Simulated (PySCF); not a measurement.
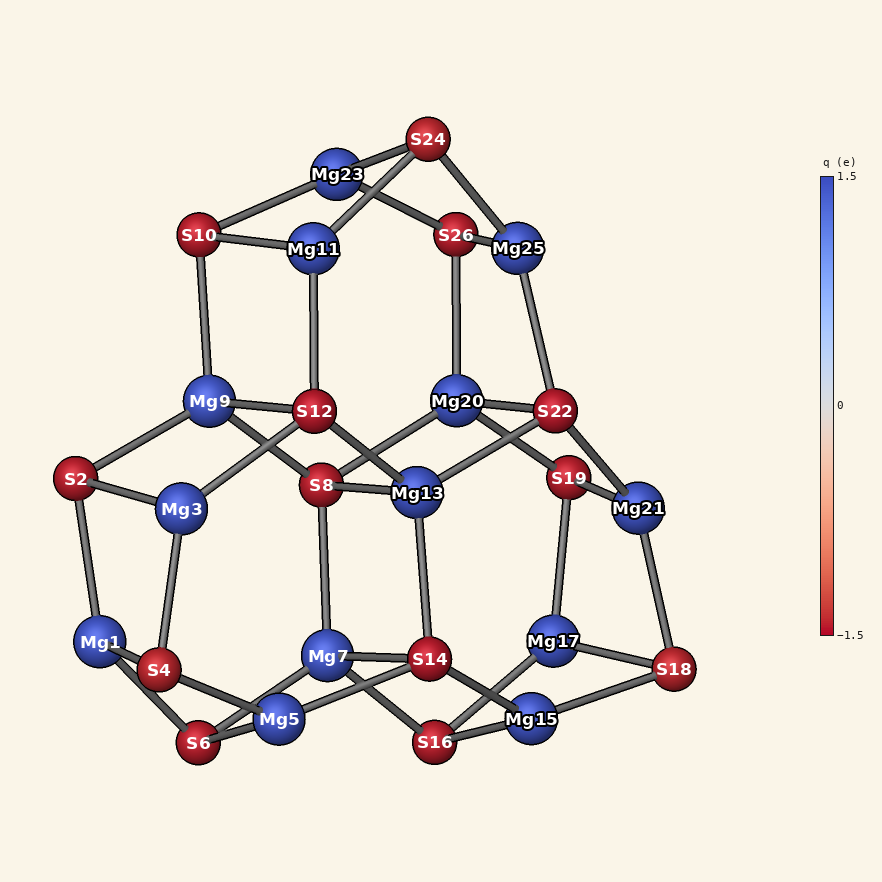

Atoms are coloured by their IAO charges. The geometry was computed by an optimisation with GFN2-xTB. No frequency run is at hand to confirm it as a minimum. Properties computed with PBE0/6-31G*, gas phase (PySCF 2.14.0).

List the IAO charges.

| atom | value (e) |
| --- | --- |
| Mg1 | 1.43 |
| S2 | −1.43 |
| Mg3 | 1.43 |
| S4 | −1.41 |
| Mg5 | 1.43 |
| S6 | −1.43 |
| Mg7 | 1.41 |
| S8 | −1.42 |
| Mg9 | 1.41 |
| S10 | −1.43 |
| Mg11 | 1.43 |
| S12 | −1.44 |
| Mg13 | 1.42 |
| S14 | −1.44 |
| Mg15 | 1.43 |
| S16 | −1.43 |
| Mg17 | 1.43 |
| S18 | −1.41 |
| S19 | −1.43 |
| Mg20 | 1.41 |
| Mg21 | 1.43 |
| S22 | −1.44 |
| Mg23 | 1.43 |
| S24 | −1.41 |
| Mg25 | 1.43 |
| S26 | −1.43 |

The geometry is semi-empirical. Around Mg such bond lengths and angles can be off by a tenth of an ångström or more and by several degrees, and values that hang on the shape move with them.

The TDDFT PBE0/6-31G* run behind this (26 atoms in its input) took 11 min of wall time on 2 threads of Arm Neoverse V1, with a peak memory of 2.1 GiB. The host was shared with other jobs, which can slow a run.
